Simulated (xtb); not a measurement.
# Run report: CH₈FPSi₂, frequency calculation

CH₈FPSi₂, SMILES C[SiH](F)[SiH2]P, computed with GFN2-xTB (xtb 6.7.1).

The geometry was optimised with GFN2-xTB.

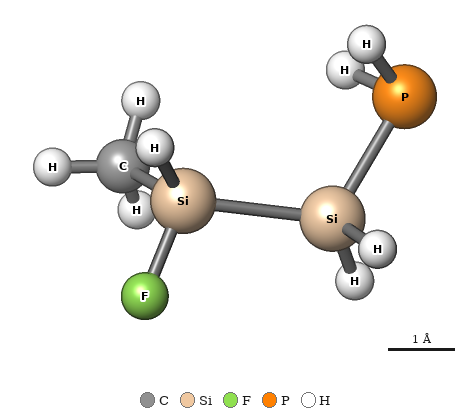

*The input geometry (ball-and-stick view, seen at a tilt).*

### The input (mol.xyz)
```
13
start
C     -1.552629    -0.791592     0.967615
Si     0.343780    -0.718596     0.892456
F      0.855241    -2.248373     1.044841
Si     1.170153     0.055076    -1.136036
P      0.611353     2.168902    -1.638803
H     -1.958716    -1.349908     0.127355
H     -1.893070    -1.279815     1.877035
H     -1.992169     0.201411     0.944227
H      0.868793    -0.102958     2.113104
H      2.639078     0.048177    -1.197039
H      0.701708    -0.719632    -2.296539
H     -0.723722     2.045225    -1.299284
H      0.930221     2.692084    -0.398924
```

### File xtb.inp
```
$hess
   sccacc=0.3
$end
```

Run on 1 thread of Intel Xeon @ 2.50GHz (Skylake/Cascade Lake), 189 GiB of memory available, shared host.

Launch command:
```bash
xtb --hess --input xtb.inp -- mol.xyz | tee out.txt
```

### The program's output
```
* xtb version 6.7.1
   ID    Z sym.   atoms
    1    6 C      1
    2   14 Si     2, 4
    3    9 F      3
    4   15 P      5
    5    1 H      6-13

           -------------------------------------------------
          |                Calculation Setup                |
           -------------------------------------------------

          program call               : xtb --hess --input xtb.inp -- mol.xyz
          coordinate file            : mol.xyz
          omp threads                :                     1

           -------------------------------------------------
          |                 G F N 2 - x T B                 |
           -------------------------------------------------

      * Hamiltonian:
        H0-scaling (s, p, d)           1.850000    2.230000    2.230000
        zeta-weighting                 0.500000
      * Dispersion:
        s8                             2.700000
        a1                             0.520000
        a2                             5.000000
        s9                             5.000000
      * Repulsion:
        kExp                           1.500000    1.000000
        rExp                           1.000000
      * Coulomb:
        alpha                          2.000000
        third order                    shell-resolved
        anisotropic                    true
        a3                             3.000000
        a5                             4.000000
        cn-shift                       1.200000
        cn-exp                         4.000000
        max-rad                        5.000000

          ...................................................
          :                      SETUP                      :
          :.................................................:
          :  # basis functions                  46          :
          :  # atomic orbitals                  43          :
          :  # shells                           21          :
          :  # electrons                        32          :
          :  max. iterations                   250          :
          :  Hamiltonian                  GFN2-xTB          :
          :  restarted?                      false          :
          :  GBSA solvation                  false          :
          :  PC potential                    false          :
          :  electronic temp.          300.0000000     K    :
          :  accuracy                    1.0000000          :
          :  -> integral cutoff          0.2500000E+02      :
          :  -> integral neglect         0.1000000E-07      :
          :  -> SCF convergence          0.1000000E-05 Eh   :
          :  -> wf. convergence          0.1000000E-03 e    :
          :  Broyden damping             0.4000000          :
          :  net charge                          0          :
          :  unpaired electrons                  0          :
          ...................................................

 iter      E             dE          RMSdq      gap      omega  full diag
   1    -16.9915295 -0.169915E+02  0.742E+00    3.37       0.0  T
   2    -17.1009425 -0.109413E+00  0.268E+00    3.95       1.0  T
   3    -17.1064798 -0.553735E-02  0.209E+00    4.14       1.0  T
   4    -17.1087312 -0.225130E-02  0.101E+00    4.08       1.0  T
   5    -17.1084871  0.244023E-03  0.735E-01    4.12       1.0  T
   6    -17.1091311 -0.643937E-03  0.415E-01    4.12       1.0  T
   7    -17.1092533 -0.122205E-03  0.189E-01    4.10       1.0  T
   8    -17.1092675 -0.141803E-04  0.622E-02    4.08       1.0  T
   9    -17.1092694 -0.193066E-05  0.243E-02    4.09       1.1  T
  10    -17.1092688  0.554322E-06  0.186E-02    4.08       1.5  T
  11    -17.1092698 -0.956137E-06  0.616E-03    4.09       4.5  T
  12    -17.1092698 -0.944198E-09  0.299E-03    4.09       9.3  T
  13    -17.1092698 -0.565998E-08  0.920E-04    4.09      30.1  T
  14    -17.1092698 -0.940705E-09  0.222E-04    4.09     125.0  T

   *** convergence criteria satisfied after 14 iterations ***

         #    Occupation            Energy/Eh            Energy/eV
      -------------------------------------------------------------
         1        2.0000           -0.8569146             -23.3178
       ...           ...                  ...                  ...
        10        2.0000           -0.4802203             -13.0675
        11        2.0000           -0.4700011             -12.7894
        12        2.0000           -0.4420562             -12.0290
        13        2.0000           -0.4378279             -11.9139
        14        2.0000           -0.4285249             -11.6608
        15        2.0000           -0.4012971             -10.9198
        16        2.0000           -0.3752794             -10.2119 (HOMO)
        17                         -0.2251526              -6.1267 (LUMO)
        18                         -0.2218673              -6.0373
        19                         -0.2049119              -5.5759
        20                         -0.2014097              -5.4806
        21                         -0.1661758              -4.5219
       ...                                ...                  ...
        43                          1.0729799              29.1973
      -------------------------------------------------------------
                  HL-Gap            0.1501268 Eh            4.0852 eV
             Fermi-level           -0.3002160 Eh           -8.1693 eV

 SCC (total)                   0 d,  0 h,  0 min,  0.051 sec
 SCC setup                      ...        0 min,  0.000 sec (  0.442%)
 Dispersion                     ...        0 min,  0.000 sec (  0.217%)
 classical contributions        ...        0 min,  0.000 sec (  0.087%)
 integral evaluation            ...        0 min,  0.004 sec (  7.503%)
 iterations                     ...        0 min,  0.019 sec ( 36.165%)
 molecular gradient             ...        0 min,  0.028 sec ( 54.947%)
 printout                       ...        0 min,  0.000 sec (  0.572%)

         :::::::::::::::::::::::::::::::::::::::::::::::::::::
         ::                     SUMMARY                     ::
         :::::::::::::::::::::::::::::::::::::::::::::::::::::
         :: total energy             -16.974452426155 Eh    ::
         :: gradient norm              0.000055115548 Eh/a0 ::
         :: HOMO-LUMO gap              4.085157896783 eV    ::
         ::.................................................::
         :: SCC energy               -17.109236500829 Eh    ::
         :: -> isotropic ES            0.039271879582 Eh    ::
         :: -> anisotropic ES         -0.002246087240 Eh    ::
         :: -> anisotropic XC          0.003822736162 Eh    ::
         :: -> dispersion             -0.008944706323 Eh    ::
         :: repulsion energy           0.134784074674 Eh    ::
         :: add. restraining           0.000000000000 Eh    ::
         :: total charge              -0.000000000000 e     ::
         :::::::::::::::::::::::::::::::::::::::::::::::::::::

           -------------------------------------------------
          |                Numerical Hessian                |
           -------------------------------------------------
step length          :   0.00500
SCC accuracy         :   0.30000
Hessian scale factor :   1.00000
frozen atoms in %    :   0.00000    0
RMS gradient         :   0.00005
estimated CPU  time      0.02 min

writing file <hessian>.

 projected vibrational frequencies (cm⁻¹)
eigval :       -0.00    -0.00    -0.00     0.00     0.00     0.00
eigval :       18.82    75.40    89.84   107.37   140.74   161.48
eigval :      208.45   350.86   408.50   496.36   539.78   590.94
eigval :      618.75   653.62   712.25   724.09   732.27   778.04
eigval :      787.34   826.31   833.79  1153.28  1373.50  1477.82
eigval :     1479.31  2176.96  2191.65  2230.62  2294.35  2384.35
eigval :     3025.98  3033.49  3041.93
           -------------------------------------------------
          |                Property Printout                |
           -------------------------------------------------

    * Orbital Energies and Occupations

         #    Occupation            Energy/Eh            Energy/eV
      -------------------------------------------------------------
         1        2.0000           -0.8569160             -23.3179
       ...           ...                  ...                  ...
         4        2.0000           -0.6230061             -16.9529
         5        2.0000           -0.5751580             -15.6508
         6        2.0000           -0.5141653             -13.9912
         7        2.0000           -0.5121933             -13.9375
         8        2.0000           -0.5022173             -13.6660
         9        2.0000           -0.4811473             -13.0927
        10        2.0000           -0.4802200             -13.0675
        11        2.0000           -0.4700001             -12.7894
        12        2.0000           -0.4420560             -12.0290
        13        2.0000           -0.4378270             -11.9139
        14        2.0000           -0.4285253             -11.6608
        15        2.0000           -0.4012969             -10.9198
        16        2.0000           -0.3752792             -10.2119 (HOMO)
        17                         -0.2251528              -6.1267 (LUMO)
        18                         -0.2218674              -6.0373
        19                         -0.2049115              -5.5759
        20                         -0.2014093              -5.4806
        21                         -0.1661763              -4.5219
        22                         -0.1541377              -4.1943
        23                         -0.1419167              -3.8618
        24                         -0.1174918              -3.1971
        25                         -0.0834159              -2.2699
        26                         -0.0615889              -1.6759
        27                         -0.0263102              -0.7159
       ...                                ...                  ...
        43                          1.0729802              29.1973
      -------------------------------------------------------------
                  HL-Gap            0.1501264 Eh            4.0851 eV
             Fermi-level           -0.3002160 Eh           -8.1693 eV

     #   Z          covCN         q      C6AA      α(0)
     1   6 C        3.649    -0.203    24.896     7.168
     2  14 Si       3.437     0.484   104.302    19.949
     3   9 F        0.705    -0.290    12.221     4.128
     4  14 Si       3.699     0.399    99.683    19.122
     5  15 P        2.883    -0.314   175.116    23.779
     6   1 H        0.925     0.041     2.437     2.441
     7   1 H        0.925     0.045     2.386     2.416
     8   1 H        0.925     0.028     2.617     2.530
     9   1 H        0.918    -0.067     4.546     3.335
    10   1 H        0.916    -0.085     5.072     3.523
    11   1 H        0.916    -0.076     4.787     3.422
    12   1 H        0.977     0.020     2.729     2.582
    13   1 H        0.977     0.019     2.737     2.585

 Mol. C6AA /au·bohr⁶  :       3134.894089
 Mol. C8AA /au·bohr⁸  :     128586.734716
 Mol. α(0) /au        :         96.977373

Wiberg/Mayer (AO) data.
largest (>0.10) Wiberg bond orders for each atom

 ---------------------------------------------------------------------------
     #   Z sym  total        # sym  WBO       # sym  WBO       # sym  WBO
 ---------------------------------------------------------------------------
     1   6 C    3.982 --     8 H    0.991     7 H    0.982     6 H    0.982
                             2 Si   0.918
     2  14 Si   3.825 --     3 F    1.093     1 C    0.918     9 H    0.880
                             4 Si   0.785
     3   9 F    1.170 --     2 Si   1.093
     4  14 Si   3.623 --     5 P    0.948    10 H    0.882    11 H    0.879
                             2 Si   0.785
     5  15 P    3.050 --    13 H    0.980    12 H    0.980     4 Si   0.948
     6   1 H    0.998 --     1 C    0.982
     7   1 H    0.997 --     1 C    0.982
Molecule has no symmetry elements
It seems to be the C1 point group
     8   1 H    0.999 --     1 C    0.991
     9   1 H    0.995 --     2 Si   0.880
    10   1 H    0.992 --     4 Si   0.882
    11   1 H    0.994 --     4 Si   0.879
    12   1 H    1.000 --     5 P    0.980
    13   1 H    1.000 --     5 P    0.980
 ---------------------------------------------------------------------------

Topologies differ in total number of bonds
Writing topology from bond orders to xtbtopo.mol

molecular dipole:
                 x           y           z       tot (Debye)
 q only:       -0.082      -0.284       0.393
   full:       -0.467       0.023       0.496       1.731
molecular quadrupole (traceless):
                xx          xy          yy          xz          yz          zz
 q only:        4.744       0.298      -6.220       0.190       7.124       1.476
  q+dip:        5.859       1.794      -7.091       0.894       8.639       1.231
   full:        6.322       1.361      -6.249       0.940       8.639      -0.073

           -------------------------------------------------
          |               Frequency Printout                |
           -------------------------------------------------
 projected vibrational frequencies (cm⁻¹)
eigval :       -0.00    -0.00    -0.00     0.00     0.00     0.00
eigval :       18.82    75.40    89.84   107.37   140.74   161.48
eigval :      208.45   350.86   408.50   496.36   539.78   590.94
eigval :      618.75   653.62   712.25   724.09   732.27   778.04
eigval :      787.34   826.31   833.79  1153.28  1373.50  1477.82
eigval :     1479.31  2176.96  2191.65  2230.62  2294.35  2384.35
eigval :     3025.98  3033.49  3041.93
 reduced masses (amu)
   1: 21.23   2: 18.98   3: 25.44   4: 22.02   5: 19.20   6: 26.25   7: 18.21   8: 19.61
   9:  3.40  10:  2.45  11: 18.48  12: 19.59  13: 17.18  14:  6.93  15: 25.20  16: 24.95
  17:  1.38  18:  3.07  19:  2.60  20:  3.42  21:  3.19  22:  5.66  23: 14.37  24:  6.37
  25: 10.54  26:  5.01  27: 11.07  28:  1.98  29:  3.04  30:  1.59  31:  1.59  32:  1.90
  33:  1.82  34:  1.88  35:  1.88  36:  1.99  37:  1.85  38:  1.73  39:  1.61
 IR intensities (km·mol⁻¹)
   1:  0.22   2:  0.33   3:  0.10   4:  0.27   5:  0.13   6:  0.10   7:  1.07   8:  5.35
   9: 12.50  10:  0.74  11:  1.93  12: 13.16  13: 15.92  14: 22.74  15:  8.62  16:  7.32
  17:  5.54  18:443.61  19: 74.25  20: 66.93  21:  5.14  22:224.03  23: 29.06  24:108.91
  25:181.30  26: 88.67  27:206.05  28: 14.07  29: 15.42  30:  0.89  31:  2.35  32:165.68
  33:189.88  34:311.13  35:172.95  36:166.64  37: 21.31  38: 15.54  39: 14.85
 Raman intensities (Ä⁴*amu⁻¹)
   1:  0.00   2:  0.00   3:  0.00   4:  0.00   5:  0.00   6:  0.00   7:  0.00   8:  0.00
   9:  0.00  10:  0.00  11:  0.00  12:  0.00  13:  0.00  14:  0.00  15:  0.00  16:  0.00
  17:  0.00  18:  0.00  19:  0.00  20:  0.00  21:  0.00  22:  0.00  23:  0.00  24:  0.00
  25:  0.00  26:  0.00  27:  0.00  28:  0.00  29:  0.00  30:  0.00  31:  0.00  32:  0.00
  33:  0.00  34:  0.00  35:  0.00  36:  0.00  37:  0.00  38:  0.00  39:  0.00
 output can be read by thermo (or use thermo option).
 writing <g98.out> molden fake output.
 recommended (thermochemical) frequency scaling factor: 1.0
           -------------------------------------------------
          |             Thermodynamic Functions             |
           -------------------------------------------------

c1  symmetry found (for desy threshold:  0.10E+00) used in thermo

          ...................................................
          :                      SETUP                      :
          :.................................................:
          :  # frequencies                          33      :
          :  # imaginary freq.                       0      :
          :  linear?                             false      :
          :  only rotor calc.                    false      :
          :  symmetry                               c1      :
          :  rotational number                       1      :
          :  scaling factor                  1.0000000      :
          :  rotor cutoff                   50.0000000 cm⁻¹ :
          :  imag. cutoff                  -20.0000000 cm⁻¹ :
          :.................................................:

    mode    ω/cm⁻¹     T·S(HO)/kcal·mol⁻¹    T·S(FR)/kcal·mol⁻¹   T·S(vib)
   ------------------------------------------------------------------------
       1     18.82    -2.01408 (  1.97%)    -1.34534 ( 98.03%)    -1.35849
       2     75.40    -1.19473 ( 83.80%)    -0.93467 ( 16.20%)    -1.15259
       3     89.84    -1.09230 ( 91.24%)    -0.88281 (  8.76%)    -1.07396
       4    107.37    -0.98862 ( 95.51%)    -0.83001 (  4.49%)    -0.98150
       5    140.74    -0.83298 ( 98.43%)    -0.74988 (  1.57%)    -0.83167
       6    161.48    -0.75501 ( 99.09%)    -0.70916 (  0.91%)    -0.75459
       7    208.45    -0.61337 ( 99.67%)    -0.63355 (  0.33%)    -0.61343
   ------------------------------------------------------------------------

   temp. (K)  partition function   enthalpy   heat capacity  entropy
                                   cal/mol     cal/K/mol   cal/K/mol   J/K/mol
 298.15  VIB  0.372E+04             4506.873     26.069     29.024
         ROT  0.416E+06              888.752      2.981     28.693
         INT  0.155E+10             5395.625     29.050     57.717
         TR   0.137E+28             1481.254      4.968     40.394
         TOT                        6876.8791    34.0184    98.1106   410.4946

       T/K    H(0)-H(T)+PV         H(T)/Eh          T*S/Eh         G(T)/Eh
   ------------------------------------------------------------------------
    298.15    0.109590E-01    0.923312E-01    0.466155E-01    0.457157E-01
   ------------------------------------------------------------------------

         :::::::::::::::::::::::::::::::::::::::::::::::::::::
         ::                  THERMODYNAMIC                  ::
         :::::::::::::::::::::::::::::::::::::::::::::::::::::
         :: total free energy         -16.928736744004 Eh   ::
         ::.................................................::
         :: total energy              -16.974452426200 Eh   ::
         :: zero point energy           0.081372175756 Eh   ::
         :: G(RRHO) w/o ZPVE           -0.035656493560 Eh   ::
         :: G(RRHO) contrib.            0.045715682195 Eh   ::
         :::::::::::::::::::::::::::::::::::::::::::::::::::::

           -------------------------------------------------
          | TOTAL ENERGY              -16.974452426200 Eh   |
          | TOTAL ENTHALPY            -16.882121245968 Eh   |
          | TOTAL FREE ENERGY         -16.928736744004 Eh   |
          | GRADIENT NORM               0.000054487546 Eh/α |
          | HOMO-LUMO GAP               4.085145981865 eV   |
           -------------------------------------------------

------------------------------------------------------------------------
------------------------------------------------------------------------
 total:
 *  cpu-time:     0 d,  0 h,  0 min,  1.596 sec
 * ratio c/w:     0.901 speedup
 SCF:
 *  cpu-time:     0 d,  0 h,  0 min,  0.032 sec
 * ratio c/w:     0.623 speedup
 analytical hessian:
 *  cpu-time:     0 d,  0 h,  0 min,  1.536 sec
 * ratio c/w:     0.910 speedup
```

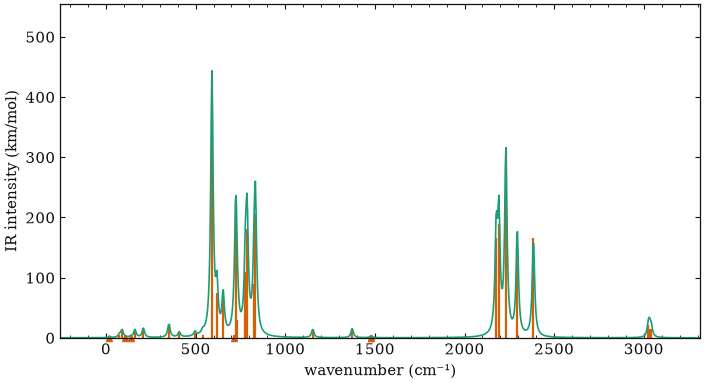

*Harmonic infrared spectrum, unscaled: sticks (degenerate modes added up, dark ones marked on the axis) with a Lorentzian envelope of 16 cm⁻¹ full width, scaled to the tallest stick.*

33 modes from 19 to 3042 cm⁻¹, none imaginary. The strongest line is at 591 cm⁻¹ (444 km/mol).

### Key numbers

- outcome: converged
- electrons treated: 32
- total energy: −16.974452 hartree
- dispersion energy: −0.008945 hartree
- basis functions: 46
- HOMO: −10.21 eV
- LUMO: −6.13 eV
- zero-point energy: 0.081372 hartree
- dipole moment: 1.73 D
- wavenumbers, lowest and highest: 19 and 3042 cm⁻¹
- wall time: 1.9 s
- peak memory: 0.07 GiB

Settings chosen away from the usual ones: method = gfn2-xtb; task = frequencies; x = {"hess_scc_accuracy": 0.3}; geo = {"prev": "A"}.
